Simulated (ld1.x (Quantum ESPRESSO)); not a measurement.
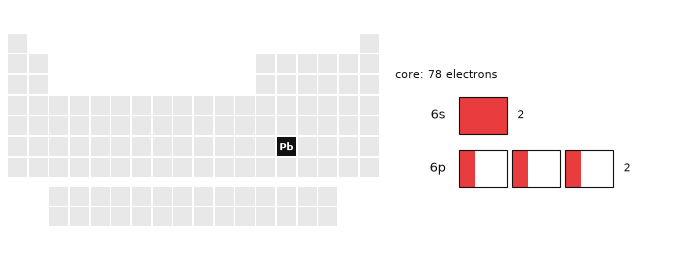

*Left, the place of lead in the periodic table; right, the valence shells of the reference configuration: a box for each of the 2l + 1 orbitals, shaded by the share of the shell that is filled, with the electron count at the right.*

Pseudopotential generation for Pb (part 1 of 2)

System: lead (Pb, Z = 82), core [Xe] 4f14 5d10, reference valence 6s2 6p2, valence charge 4.
Method: TM potential, PBE, scalar-relativistic, made with ld1.x (Quantum ESPRESSO) 7.5.

## Input
```
 &input
   title='Pb', zed=82., rel=1, dft='PBE', iswitch=3,
   config='[Xe] 4f14 5d10 6s2 6p2 6d-2',
   nld=3, rlderiv=3.05, eminld=-3.0, emaxld=5.0, deld=0.02
 /
 &inputp
   pseudotype=2, tm=.true., lloc=0,
   nlcc=.true., rcore=0.75,
   file_pseudopw='Pb.UPF', file_wfcaegen='ae.wfc', file_wfcncgen='nc.wfc', file_beta='beta', file_chi='chi'
 /
3
6P  2  1   2.00   0.00  2.80  2.80  0.0
6D  3  2  -2.00  -0.05  2.45  2.45  0.0
6S  1  0   2.00   0.00  1.55  1.55  0.0
 &test
   configts(1)='6s2 6p2'
 /
```

## Input of the test run
```
 &input
   title='Pb', zed=82., rel=1, dft='PBE', iswitch=2,
   config='[Xe] 4f14 5d10 6s2 6p2 6d-2'
 /
 &test
   file_pseudo='Pb.UPF', nconf=8,
   configts(1)='6s2 6p2',
   configts(2)='6s2 6p1',
   configts(3)='6s2 6p0',
   configts(4)='6s1 6p0',
   configts(5)='6s2 6p1.5',
   configts(6)='6s0 6p4',
   configts(7)='6s1 6p3',
   configts(8)='6s1 6p2'
 /
```

Command:
```bash
ld1.x < Pb.in > Pb.out
```

## Output
```
     Program LD1 v.7.5
     --------------------------- All-electron run ----------------------------

     Pb
     scalar relativistic calculation

     atomic number is 82.00
     dft =PBE   lsd =0 sic =0 latt =0  beta=0.20 tr2=1.0E-14
     Exchange-correlation= PBE
                           (   1   4   3   4   0   0   0)
     mesh =1281 r(mesh) =  98.81810 a.u. xmin = -7.00 dx = 0.01250
     1 Ry =  13.60569312 eV, c = 137.03599908

     n l     nl                  e(Ry)          e(Ha)          e(eV)
     1 0     1S 1( 2.00)     -6478.0679     -3239.0339    -88138.6038
     2 0     2S 1( 2.00)     -1158.6573      -579.3286    -15764.3356
     2 1     2P 1( 6.00)      -993.6451      -496.8225    -13519.2297
     3 0     3S 1( 2.00)      -278.1385      -139.0693     -3784.2672
     3 1     3P 1( 6.00)      -230.8358      -115.4179     -3140.6813
     4 0     4S 1( 2.00)       -62.9731       -31.4865      -856.7923
     4 1     4P 1( 6.00)       -47.4752       -23.7376      -645.9325
     3 2     3D 1(10.00)      -182.6494       -91.3247     -2485.0723
     5 0     5S 1( 2.00)       -10.5956        -5.2978      -144.1611
     5 1     5P 1( 6.00)        -6.3087        -3.1544       -85.8346
     4 2     4D 1(10.00)       -29.5533       -14.7766      -402.0927
     4 3     4F 1(14.00)        -9.7674        -4.8837      -132.8923
     5 2     5D 1(10.00)        -1.5565        -0.7782       -21.1771
     6 0     6S 1( 2.00)        -0.8849        -0.4425       -12.0398
     6 1     6P 1( 2.00)        -0.2571        -0.1285        -3.4974

     final scf error:  3.7E-15 reached in  31 iterations

     Etot =  -41763.824751 Ry,  -20881.912375 Ha, -568225.783204 eV

     Ekin =   47222.243069 Ry,   23611.121535 Ha,  642491.347777 eV
     Encl = -104292.783425 Ry,  -52146.391713 Ha,-1418975.606225 eV
     Eh   =   16079.498780 Ry,    8039.749390 Ha,  218772.725967 eV
     Exc  =    -772.783175 Ry,    -386.391587 Ha,  -10514.250723 eV

     normalization and overlap integrals

     s(1S/1S) =  1.000000  <r> =   0.0160  <r2> =    0.0004  r(max) =   0.0099
     s(2S/2S) =  1.000000  <r> =   0.0676  <r2> =    0.0054  r(max) =   0.0575
     s(2P/2P) =  1.000000  <r> =   0.0614  <r2> =    0.0046  r(max) =   0.0476
     s(3S/3S) =  1.000000  <r> =   0.1745  <r2> =    0.0348  r(max) =   0.1601
     s(3P/3P) =  1.000000  <r> =   0.1765  <r2> =    0.0361  r(max) =   0.1622
     s(4S/4S) =  1.000000  <r> =   0.3842  <r2> =    0.1665  r(max) =   0.3609
     s(4P/4P) =  1.000000  <r> =   0.4100  <r2> =    0.1909  r(max) =   0.3842
     s(3D/3D) =  1.000000  <r> =   0.1599  <r2> =    0.0299  r(max) =   0.1311
     s(5S/5S) =  1.000000  <r> =   0.8534  <r2> =    0.8160  r(max) =   0.7932
     s(5P/5P) =  1.000000  <r> =   0.9771  <r2> =    1.0769  r(max) =   0.8766
     s(4D/4D) =  1.000000  <r> =   0.4310  <r2> =    0.2143  r(max) =   0.3890
     s(4F/4F) =  1.000000  <r> =   0.4539  <r2> =    0.2467  r(max) =   0.3520
     s(5D/5D) =  1.000000  <r> =   1.3050  <r2> =    1.9863  r(max) =   1.0707
     s(6S/6S) =  1.000000  <r> =   2.3105  <r2> =    6.0709  r(max) =   1.9509
     s(6P/6P) =  1.000000  <r> =   3.3779  <r2> =   13.3649  r(max) =   2.6665

     ------------------------ End of All-electron run ------------------------

     --------------------- Generating NC pseudopotential ---------------------

      Generating local pot.: lloc=0, matching radius rcloc =   1.5500

      Computing core charge for nlcc:

       r > 0.75 : true rho core
       r < 0.75 : rho core = a sin(br)/r    a=  45.75  b=   2.96

      Integrated core pseudo-charge :  27.94

      Wfc   6P  rcut= 2.768  Using Troullier-Martins method

      Wfc   6D  rcut= 2.443  Using Troullier-Martins method

     ------------------- End of pseudopotential generation -------------------

     --------------------------- All-electron run ----------------------------

     Pb
     scalar relativistic calculation

     atomic number is 82.00
     dft =PBE   lsd =0 sic =0 latt =0  beta=0.20 tr2=1.0E-14
     Exchange-correlation= PBE
                           (   1   4   3   4   0   0   0)
     mesh =1281 r(mesh) =  98.81810 a.u. xmin = -7.00 dx = 0.01250
     1 Ry =  13.60569312 eV, c = 137.03599908

     n l     nl                  e(Ry)          e(Ha)          e(eV)
     1 0     1S 1( 2.00)     -6478.0679     -3239.0339    -88138.6038
     2 0     2S 1( 2.00)     -1158.6573      -579.3286    -15764.3356
     2 1     2P 1( 6.00)      -993.6451      -496.8225    -13519.2297
     3 0     3S 1( 2.00)      -278.1385      -139.0693     -3784.2672
     3 1     3P 1( 6.00)      -230.8358      -115.4179     -3140.6813
     4 0     4S 1( 2.00)       -62.9731       -31.4865      -856.7923
     4 1     4P 1( 6.00)       -47.4752       -23.7376      -645.9325
     3 2     3D 1(10.00)      -182.6494       -91.3247     -2485.0723
     5 0     5S 1( 2.00)       -10.5956        -5.2978      -144.1611
     5 1     5P 1( 6.00)        -6.3087        -3.1544       -85.8346
     4 2     4D 1(10.00)       -29.5533       -14.7766      -402.0927
     4 3     4F 1(14.00)        -9.7674        -4.8837      -132.8923
     5 2     5D 1(10.00)        -1.5565        -0.7782       -21.1771
     6 0     6S 1( 2.00)        -0.8849        -0.4425       -12.0398
     6 1     6P 1( 2.00)        -0.2571        -0.1285        -3.4974

     final scf error:  3.7E-15 reached in  31 iterations

     Etot =  -41763.824751 Ry,  -20881.912375 Ha, -568225.783204 eV

     Ekin =   47222.243069 Ry,   23611.121535 Ha,  642491.347777 eV
     Encl = -104292.783425 Ry,  -52146.391713 Ha,-1418975.606225 eV
     Eh   =   16079.498780 Ry,    8039.749390 Ha,  218772.725967 eV
     Exc  =    -772.783175 Ry,    -386.391587 Ha,  -10514.250723 eV

     normalization and overlap integrals

     s(1S/1S) =  1.000000  <r> =   0.0160  <r2> =    0.0004  r(max) =   0.0099
     s(2S/2S) =  1.000000  <r> =   0.0676  <r2> =    0.0054  r(max) =   0.0575
     s(2P/2P) =  1.000000  <r> =   0.0614  <r2> =    0.0046  r(max) =   0.0476
     s(3S/3S) =  1.000000  <r> =   0.1745  <r2> =    0.0348  r(max) =   0.1601
     s(3P/3P) =  1.000000  <r> =   0.1765  <r2> =    0.0361  r(max) =   0.1622
     s(4S/4S) =  1.000000  <r> =   0.3842  <r2> =    0.1665  r(max) =   0.3609
     s(4P/4P) =  1.000000  <r> =   0.4100  <r2> =    0.1909  r(max) =   0.3842
     s(3D/3D) =  1.000000  <r> =   0.1599  <r2> =    0.0299  r(max) =   0.1311
     s(5S/5S) =  1.000000  <r> =   0.8534  <r2> =    0.8160  r(max) =   0.7932
     s(5P/5P) =  1.000000  <r> =   0.9771  <r2> =    1.0769  r(max) =   0.8766
     s(4D/4D) =  1.000000  <r> =   0.4310  <r2> =    0.2143  r(max) =   0.3890
     s(4F/4F) =  1.000000  <r> =   0.4539  <r2> =    0.2467  r(max) =   0.3520
     s(5D/5D) =  1.000000  <r> =   1.3050  <r2> =    1.9863  r(max) =   1.0707
     s(6S/6S) =  1.000000  <r> =   2.3105  <r2> =    6.0709  r(max) =   1.9509
     s(6P/6P) =  1.000000  <r> =   3.3779  <r2> =   13.3649  r(max) =   2.6665

     ------------------------ End of All-electron run ------------------------

     Computing logarithmic derivative in   3.04059
     Computing logarithmic derivative in   3.04059
     Computing the partial wave expansion
       no projector for channel:   0
     R is outside the sphere for l=    1 j= 0.00
     R is outside the sphere for l=    2 j= 0.00

     ---------------------- Testing the pseudopotential ----------------------

     Pb
     scalar relativistic calculation

     atomic number is 82.00   valence charge is  4.00
     dft =PBE   lsd =0 sic =0 latt =0  beta=0.20 tr2=1.0E-14
     mesh =1281 r(mesh) =  98.81810 xmin = -7.00 dx = 0.01250

     n l     nl             e AE (Ry)        e PS (Ry)    De AE-PS (Ry)
     1 0     6S   1( 2.00)       -0.88491       -0.88491       -0.00001
     2 1     6P   1( 2.00)       -0.25706       -0.25706        0.00000

     eps = 7.2E-16  iter = 14

     Etot =  -41763.824751 Ry,  -20881.912375 Ha, -568225.783204 eV
     Etotps =   -68.018194 Ry,     -34.009097 Ha,    -925.434671 eV

     Ekin =       2.262552 Ry,       1.131276 Ha,      30.783585 eV
     Encl =     -11.886006 Ry,      -5.943003 Ha,    -161.717350 eV
     Ehrt =       5.120632 Ry,       2.560316 Ha,      69.669752 eV
     Ecxc =     -63.705379 Ry,     -31.852689 Ha,    -866.755834 eV
     (Ecc =     -60.900450 Ry,     -30.450225 Ha,    -828.592828 eV)
     Epseu=       0.190007 Ry,       0.095004 Ha,       2.585177 eV

     ---------------------- End of pseudopotential test ----------------------
```

## Output of the test run (extracts)
```
     ---------------------- Testing the pseudopotential ----------------------

     Pb
     scalar relativistic calculation

     atomic number is 82.00   valence charge is  4.00
     dft =PBE   lsd =0 sic =0 latt =0  beta=0.20 tr2=1.0E-14
     mesh =1281 r(mesh) =  98.81810 xmin = -7.00 dx = 0.01250

     n l     nl             e AE (Ry)        e PS (Ry)    De AE-PS (Ry)
     1 0     6S   1( 2.00)       -0.88491       -0.88491       -0.00001
     2 1     6P   1( 2.00)       -0.25706       -0.25706        0.00000

     eps = 7.4E-16  iter = 14

     Etot =  -41763.824751 Ry,  -20881.912375 Ha, -568225.783202 eV
     Etotps =   -68.018194 Ry,     -34.009097 Ha,    -925.434670 eV

     Ekin =       2.262552 Ry,       1.131276 Ha,      30.783585 eV
     Encl =     -11.886006 Ry,      -5.943003 Ha,    -161.717350 eV
     Ehrt =       5.120632 Ry,       2.560316 Ha,      69.669752 eV
     Ecxc =     -63.705379 Ry,     -31.852689 Ha,    -866.755834 eV
     (Ecc =     -60.900450 Ry,     -30.450225 Ha,    -828.592828 eV)
     Epseu=       0.190007 Ry,       0.095004 Ha,       2.585177 eV

     ---------------------- End of pseudopotential test ----------------------

     ---------------------- Testing the pseudopotential ----------------------

     Pb
     scalar relativistic calculation

     atomic number is 82.00   valence charge is  4.00
     dft =PBE   lsd =0 sic =0 latt =0  beta=0.20 tr2=1.0E-14
     mesh =1281 r(mesh) =  98.81810 xmin = -7.00 dx = 0.01250

     n l     nl             e AE (Ry)        e PS (Ry)    De AE-PS (Ry)
     1 0     6S   1( 2.00)       -1.41319       -1.41819        0.00500  !
     2 1     6P   1( 1.00)       -0.72442       -0.72739        0.00297

     eps = 3.3E-15  iter =  9

     Etot =  -41763.341467 Ry,  -20881.670733 Ha, -568219.207784 eV
     Etotps =   -67.533606 Ry,     -33.766803 Ha,    -918.841523 eV
     dEtot_ae =       0.483284 Ry
     dEtot_ps =       0.484587 Ry,   Delta E=      -0.001303 Ry

     Ekin =       1.956969 Ry,       0.978484 Ha,      26.625916 eV
     Encl =      -9.563854 Ry,      -4.781927 Ha,    -130.122856 eV
     Ehrt =       3.253962 Ry,       1.626981 Ha,      44.272407 eV
     Ecxc =     -63.303695 Ry,     -31.651848 Ha,    -861.290648 eV
     (Ecc =     -60.900450 Ry,     -30.450225 Ha,    -828.592828 eV)
     Epseu=       0.123012 Ry,       0.061506 Ha,       1.673658 eV

     ---------------------- End of pseudopotential test ----------------------

     ---------------------- Testing the pseudopotential ----------------------

     Pb
     scalar relativistic calculation

     atomic number is 82.00   valence charge is  4.00
     dft =PBE   lsd =0 sic =0 latt =0  beta=0.20 tr2=1.0E-14
     mesh =1281 r(mesh) =  98.81810 xmin = -7.00 dx = 0.01250

     n l     nl             e AE (Ry)        e PS (Ry)    De AE-PS (Ry)
     1 0     6S   1( 2.00)       -2.01698       -2.03483        0.01784  !
     2 1     6P   1( 0.00)       -1.26226       -1.27444        0.01217  !

     eps = 5.1E-18  iter =  9

     Etot =  -41762.353306 Ry,  -20881.176653 Ha, -568205.763176 eV
     Etotps =   -66.538039 Ry,     -33.269019 Ha,    -905.296139 eV
     dEtot_ae =       1.471445 Ry
     dEtot_ps =       1.480155 Ry,   Delta E=      -0.008710 Ry

     Ekin =       1.434530 Ry,       0.717265 Ha,      19.517780 eV
     Encl =      -6.822678 Ry,      -3.411339 Ha,     -92.827266 eV
     Ehrt =       1.659773 Ry,       0.829886 Ha,      22.582359 eV
     Ecxc =     -62.809664 Ry,     -31.404832 Ha,    -854.569012 eV
     (Ecc =     -60.900450 Ry,     -30.450225 Ha,    -828.592828 eV)

     ---------------------- End of pseudopotential test ----------------------

     ---------------------- Testing the pseudopotential ----------------------

     Pb
     scalar relativistic calculation

     atomic number is 82.00   valence charge is  4.00
     dft =PBE   lsd =0 sic =0 latt =0  beta=0.20 tr2=1.0E-14
     mesh =1281 r(mesh) =  98.81810 xmin = -7.00 dx = 0.01250

     n l     nl             e AE (Ry)        e PS (Ry)    De AE-PS (Ry)
     1 0     6S   1( 1.00)       -2.75538       -2.80919        0.05381  !
     2 1     6P   1( 0.00)       -1.91770       -1.95344        0.03574  !

     eps = 8.7E-17  iter =  7

     Etot =  -41759.971226 Ry,  -20879.985613 Ha, -568173.353323 eV
     Etotps =   -64.120649 Ry,     -32.060325 Ha,    -872.405876 eV
     dEtot_ae =       3.853525 Ry
     dEtot_ps =       3.897545 Ry,   Delta E=      -0.044019 Ry

     Ekin =       0.801949 Ry,       0.400974 Ha,      10.911071 eV
     Encl =      -3.439206 Ry,      -1.719603 Ha,     -46.792780 eV
     Ehrt =       0.435138 Ry,       0.217569 Ha,       5.920360 eV
     Ecxc =     -61.918531 Ry,     -30.959265 Ha,    -842.444527 eV
     (Ecc =     -60.900450 Ry,     -30.450225 Ha,    -828.592828 eV)

     ---------------------- End of pseudopotential test ----------------------
```

(Continued in part 2.) Outcome of the run: generated, with a ghost state.

Timing: the run behind this took 2.1 s on one thread (processor not recorded).
